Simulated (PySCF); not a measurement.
# ReO₂: structure of the doublet

The task is one start of a wider search on ReO₂: the doublet, from a end-on start. It is relaxed, tested by its Hessian and followed downhill if it is a saddle.

Method: PBE0, basis Re def2-TZVP with ECP60, O def2-TZVP, scalar-relativistic core potentials, no spin–orbit coupling, density fitting; program: PySCF 2.14.0.

## 1. The starting structure

3 atoms, charge 0, spin multiplicity 2.

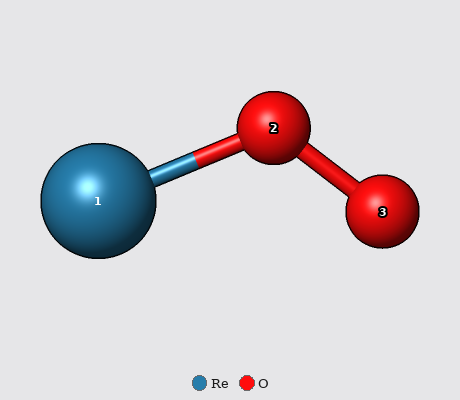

Start geometry, drawn with rhenium blue, oxygen red; atoms are numbered from 1 in the order of the file.

Z-matrix (Å, degrees; charge 0 multiplicity 2):
```
Re
O  1 1.9982
O  2 1.4450 1 119.89
```

## 2. The SCF at the typed geometry

One driver script runs all steps and calls PySCF; scf.py shows how it sets up the SCF of each step. The optimiser is the driver's own. After this first run the driver tries any further starts and a stability analysis.

The input, scf.py:

```python
from pyscf import gto, scf, dft
mol = gto.M(atom='''
Re     0.000000     0.000000     0.000000
O      0.000000     0.000000     1.998200
O      1.252800     0.000000     2.718200''',
    basis={'Re': 'def2-TZVP', 'O': 'def2-TZVP'},
    ecp={'Re': 'def2-TZVP'},
    charge=0, spin=1)
mf = dft.UKS(mol, xc='PBE0')
mf.grids.atom_grid = (50, 194)
aux = {'Re': 'def2-universal-JKFIT', 'O': 'def2-universal-JKFIT'}
mf = mf.density_fit(auxbasis=aux)
mf.conv_tol = 1e-08
mf.diis_space = 10
mf.max_cycle = 60
mf.init_guess = 'minao'
mf.verbose = 4
mf.kernel()
```

Command:

```bash
OMP_NUM_THREADS=2 python axn.py task.json out
```

Standard output:

```text
[... the frontier levels of the middle cycles are left out ...]
init E= -210.28987715815
[... the frontier-level lines of each cycle are left out ...]
cycle= 1 E= -227.943795480352  delta_E= -17.7  |g|= 0.776  |ddm|= 5.09
cycle= 2 E= -213.504716000792  delta_E= 14.4  |g|= 4.28  |ddm|= 3.26
cycle= 3 E= -226.909787274388  delta_E= -13.4  |g|= 1.65  |ddm|= 2.53
cycle= 4 E= -228.228803879746  delta_E= -1.32  |g|= 0.377  |ddm|= 1.25
cycle= 5 E= -227.892571823651  delta_E= 0.336  |g|= 0.965  |ddm|= 0.752
cycle= 6 E= -228.27801683143  delta_E= -0.385  |g|= 0.198  |ddm|= 0.498
cycle= 7 E= -228.306009240479  delta_E= -0.028  |g|= 0.065  |ddm|= 0.292
cycle= 8 E= -228.316367634553  delta_E= -0.0104  |g|= 0.0402  |ddm|= 0.208
cycle= 9 E= -228.328231421651  delta_E= -0.0119  |g|= 0.0407  |ddm|= 0.279
cycle= 10 E= -228.338362007436  delta_E= -0.0101  |g|= 0.0487  |ddm|= 0.29
cycle= 11 E= -228.342114356161  delta_E= -0.00375  |g|= 0.0401  |ddm|= 0.124
cycle= 12 E= -228.345180623233  delta_E= -0.00307  |g|= 0.0106  |ddm|= 0.134
cycle= 13 E= -228.345806352699  delta_E= -0.000626  |g|= 0.0107  |ddm|= 0.0551
cycle= 14 E= -228.346300257623  delta_E= -0.000494  |g|= 0.00747  |ddm|= 0.0504
[... 4 cycles left out ...]
cycle= 19 E= -228.347987632928  delta_E= -8.45e-05  |g|= 0.00233  |ddm|= 0.0246
cycle= 20 E= -228.348084261634  delta_E= -9.66e-05  |g|= 0.00124  |ddm|= 0.0448
cycle= 21 E= -228.348108303139  delta_E= -2.4e-05  |g|= 0.00118  |ddm|= 0.0355
cycle= 22 E= -228.348109892065  delta_E= -1.59e-06  |g|= 0.000438  |ddm|= 0.00817
cycle= 23 E= -228.348112870266  delta_E= -2.98e-06  |g|= 0.000283  |ddm|= 0.00768
cycle= 24 E= -228.348113450079  delta_E= -5.8e-07  |g|= 0.000235  |ddm|= 0.00274
cycle= 25 E= -228.348114049923  delta_E= -6e-07  |g|= 0.000183  |ddm|= 0.00262
cycle= 26 E= -228.348114527836  delta_E= -4.78e-07  |g|= 0.000178  |ddm|= 0.00204
cycle= 27 E= -228.348115345428  delta_E= -8.18e-07  |g|= 0.00012  |ddm|= 0.00436
cycle= 28 E= -228.348115788012  delta_E= -4.43e-07  |g|= 0.00011  |ddm|= 0.00335
cycle= 29 E= -228.34811584654  delta_E= -5.85e-08  |g|= 7.59e-05  |ddm|= 0.000589
cycle= 30 E= -228.348116051711  delta_E= -2.05e-07  |g|= 5.1e-05  |ddm|= 0.0028
cycle= 31 E= -228.348116104495  delta_E= -5.28e-08  |g|= 2.55e-05  |ddm|= 0.00153
cycle= 32 E= -228.348116111553  delta_E= -7.06e-09  |g|= 7.07e-06  |ddm|= 0.000595
Extra cycle  E= -228.348116111613  delta_E= -5.98e-11  |g|= 1.31e-05  |ddm|= 1.97e-05
converged SCF energy = -228.348116111613  <S^2> = 2.5707387  2S+1 = 3.359011
```

This step, with its further starts and checks, needed 29 s of wall time on 2 threads of Arm Neoverse V2, shared host.

Energies from each starting density:

```tsv
start	energy (Eh)
the minimal-basis guess	-228.348116
a thermally smeared density	-228.319641
a smeared PBE density	-228.356864
```

The first run landed in a state that is too high. Following the other starts and the instabilities gains 23.6 kJ/mol (-228.35709 Eh), and the work goes on from there.

## 3. Relaxation: end-on start, doublet

The program finds Cs symmetry in the start, which this walk keeps. Threshold on the gradient: 0.0003 Eh/bohr, with a further test on the energy change.

scf.py, as its differences from that of step 2:

```diff
@@ -3,3 +3,3 @@
-Re     0.000000     0.000000     0.000000
-O      0.000000     0.000000     1.998200
-O      1.252800     0.000000     2.718200''',
+Re    -0.091522     0.000000    -0.344553
+O     -0.091522     0.000000     1.653647
+O      1.161278     0.000000     2.373647''',
@@ -16 +15,0 @@
-mf.init_guess = 'minao'
```

Steps of the walk:

```tsv
step	energy (Eh)	change (kJ/mol)	largest symmetric gradient (Eh/bohr)
0	-228.357091	0.00	0.07796
1	-228.381530	-64.16	0.03350
2	-228.384576	-72.16	0.01605
3	-228.385636	-74.94	0.01081
4	-228.386136	-76.26	0.00566
5	-228.386375	-76.89	0.00269
6	-228.386389	-76.92	0.00159
7	-228.386394	-76.93	0.00005
```

The walk took 35 s.

Positions (Å) and forces (eV/Å) along the way:

```
step 0
Re  -0.092   0.000  -0.345   0.327   0.000   2.654
O   -0.092   0.000   1.654   3.682   0.000   0.171
O    1.161   0.000   2.374  -4.009   0.000  -2.824
step 1
Re  -0.075   0.000  -0.268  -0.044   0.000   1.402
O   -0.018   0.000   1.655  -0.251   0.000  -1.722
O    1.071   0.000   2.296   0.295   0.000   0.320
step 4
Re  -0.120   0.000  -0.230  -0.099   0.000  -0.220
O    0.055   0.000   1.555   0.290   0.000   0.222
O    1.044   0.000   2.358  -0.191   0.000  -0.002
step 7
Re  -0.142   0.000  -0.240   0.002   0.000  -0.001
O    0.090   0.000   1.538   0.002   0.000   0.002
O    1.030   0.000   2.385  -0.004   0.000  -0.001
```

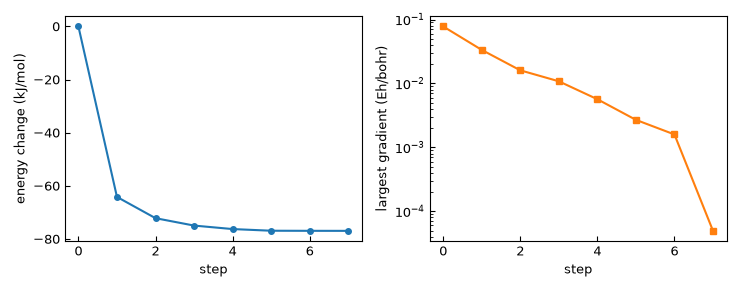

How energy and gradient fall.

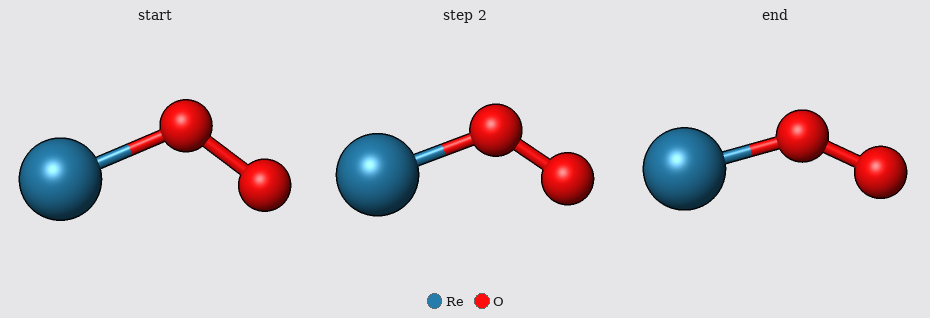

Start and end of the relaxation, with a step between.

End point (Cs, 7 steps, 76.9 kJ/mol gained): O–O 1.264 Å, Re–O 1.794 Å; O–O–Re 139.5°.

## 4. Hessian and properties

On the finer grid the gradient is checked again; gradients at displacements of ±0.02 bohr then give force constants and infrared intensities.

scf.py, as its differences from that of step 3:

```diff
@@ -3,3 +3,3 @@
-Re    -0.091522     0.000000    -0.344553
-O     -0.091522     0.000000     1.653647
-O      1.161278     0.000000     2.373647''',
+Re    -0.102066     0.000000    -0.321534
+O      0.129231     0.000000     1.457383
+O      1.070096     0.000000     2.302176''',
@@ -10 +10 @@
-mf.grids.atom_grid = (50, 194)
+mf.grids.atom_grid = (75, 302)
@@ -13 +13 @@
-mf.conv_tol = 1e-08
+mf.conv_tol = 1e-10
```

The driver hands on the density of the step before, so the log starts near convergence.

SCF at the final geometry:

```text
init E= -228.386334128586
[... the frontier-level lines of each cycle are left out ...]
cycle= 1 E= -228.386334128505  delta_E= 8.12e-11  |g|= 1.42e-05  |ddm|= 1.42e-05
cycle= 2 E= -228.386334127099  delta_E= 1.41e-09  |g|= 5.6e-05  |ddm|= 5.07e-05
cycle= 3 E= -228.38633412861  delta_E= -1.51e-09  |g|= 7.7e-07  |ddm|= 4.03e-05
cycle= 4 E= -228.386334128621  delta_E= -1.1e-11  |g|= 7.21e-07  |ddm|= 1.18e-05
Extra cycle  E= -228.386334128625  delta_E= -3.58e-12  |g|= 9.52e-07  |ddm|= 3.15e-06
converged SCF energy = -228.386334128625  <S^2> = 2.2580002  2S+1 = 3.1673334
```

The whole step took 69 s.

Geometry: Cs; O–O 1.264 Å, Re–O 1.794 Å; O–O–Re 139.3°.

Modes, for the most abundant isotopes:

| symmetry | ω (cm⁻¹) | IR (km/mol) | μ (u) |
| --- | --- | --- | --- |
| a' | 233 | 5.1 | 16.52 |
| a' | 519 | 7.3 | 18.01 |
| a' | 1260 | 328 | 16.01 |

No imaginary mode, so this is a minimum.

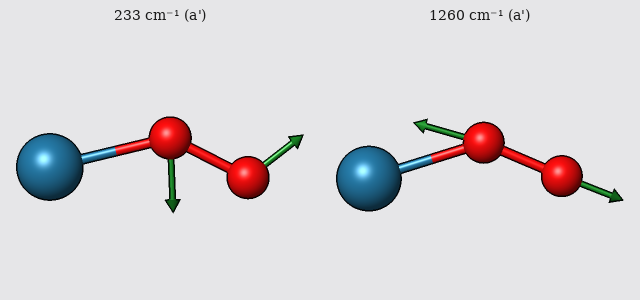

How the atoms move in 2 of the modes.

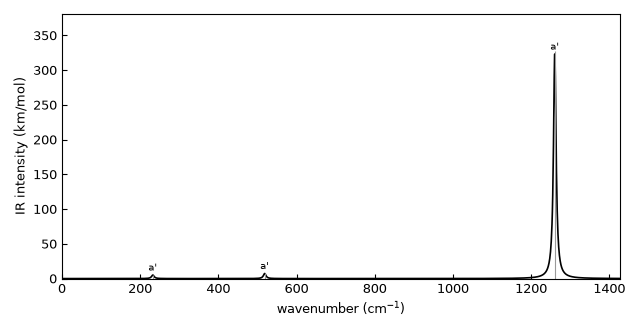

The harmonic infrared spectrum (widths in cm⁻¹). Lines are broadened to a width of 8 cm⁻¹ (Lorentzian).

Properties at this point:

* Dipole moment: 2.70 D
* Highest occupied level: -5.98 eV
* Lowest empty level: -3.52 eV
* Rotational constants: 5.492, 0.1084, 0.1063 cm⁻¹
* Zero-point energy: 12.0 kJ/mol
* Principal polarisabilities: 57.0, 59.3, 103.3 bohr³
* Atomisation energy without zero-point energy: 479 kJ/mol
* Principal traceless quadrupole moments about the centre of mass: -3.25, 1.45, 1.80 D Å
* Entropy at 298.15 K and 1 bar (electronic part: spin only): 287.5 J/(mol K)
* Heat capacity Cp at 298.15 K: 46.5 J/(mol K)
* Enthalpy at 298.15 K above 0 K: 11.85 kJ/mol
* Rotational symmetry number: 1
* Spin squared ⟨S²⟩: 2.258

Populations by atom (charges in e):

| atom | Mulliken | Löwdin | polar tensor | spin (Mulliken) | Mayer order to Re1 |
| --- | --- | --- | --- | --- | --- |
| Re1 | 0.28 | 0.18 | 0.08 | 1.93 | – |
| O2 | -0.09 | -0.05 | 0.37 | -0.34 | 1.29 |
| O3 | -0.19 | -0.14 | -0.46 | -0.59 | 0.50 |

Outer orbital energies (eV). α occupied: -15.09, -14.02, -13.73, -7.96, -7.85, -7.74, -7.59, -7.22; empty: -3.52, -3.23, -2.50, -0.26. β occupied: -24.09, -15.72, -15.05, -14.80, -8.81, -8.46, -6.70, -5.98; empty: -2.90, -2.89, -2.57, -2.16.

Mulliken populations on Re1 (outside its core potential): s 3.49, p 6.12, d 5.09, f 0.03.

## 5. Results

```
                                          quantity                                     value
                                           minimum            broken-symmetry (Ms = 1/2), Cs
                                          geometry  O–O 1.264 Å, Re–O 1.794 Å; O–O–Re 139.3°
                                wavenumbers (cm⁻¹)             233 (a'), 519 (a'), 1260 (a')
                                     dipole moment                                    2.70 D
highest occupied, lowest empty level (either spin)                           -5.98, -3.52 eV
                        polar-tensor charge of Re1                                   +0.08 e
                                 zero-point energy                               12.0 kJ/mol
                               entropy at 298.15 K                           287.5 J/(mol K)
         atomisation energy (no zero-point energy)                                479 kJ/mol
                                              ⟨S²⟩                                     2.258
```

In words: The molecule stays Cs, as typed, and the end point is a minimum. The determinant is spin-contaminated (⟨S²⟩ = 2.26 against 0.75), so it is no pure spin state. In the infrared the band at 1260 cm⁻¹ (a') leads. The first SCF alone would have been 24 kJ/mol too high. Only this shape and spin were tried, so other structures or states may lie lower. The determinant is spin-contaminated (⟨S²⟩ = 2.26, pure value 0.75). One determinant may miss the lowest occupation of an open d or f shell. With an element this heavy the missing spin–orbit coupling can shift these numbers.

The search up to here took 2.2 min.
